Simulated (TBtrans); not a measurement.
# What passes: BN in line between two Re chains

The transmission of BN in line between two Re chains, at zero bias (PBE in SIESTA and TBtrans, SZP basis). The grey steps count the channels that the perfect lead has open at each energy, the most that could pass. Spin–orbit coupling is left out. Both spins are treated alike.

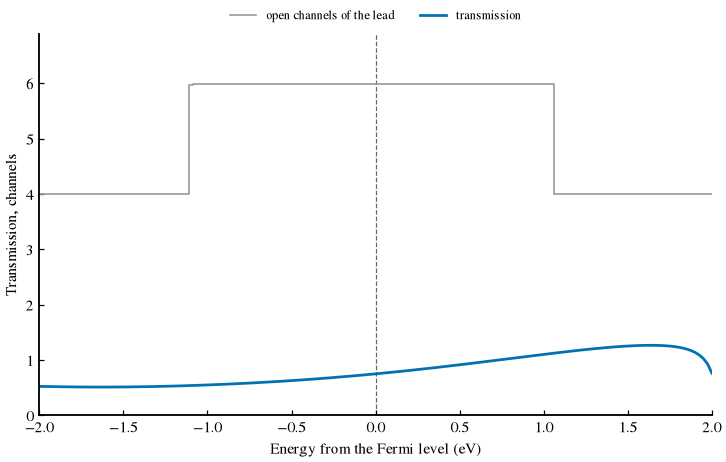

At the Fermi level the lead offers six channels for each spin, of which 0.751 gets through. That makes a conductance of 0.751 G₀ (G₀ = 2e²/h). The leads are straight, evenly spaced chains, which a free chain of such atoms needn't be.

Unless a measurement is named, the values are calculated.

Measured cost: 2.2 s on 2 MPI ranks of Arm Neoverse V1, shared host (TBtrans, transmission, PBE, Re12BN, 14 atoms, k-mesh 1×1×2, basis SZP, transverse mesh 1×1). The earlier runs whose files it reads are not counted.
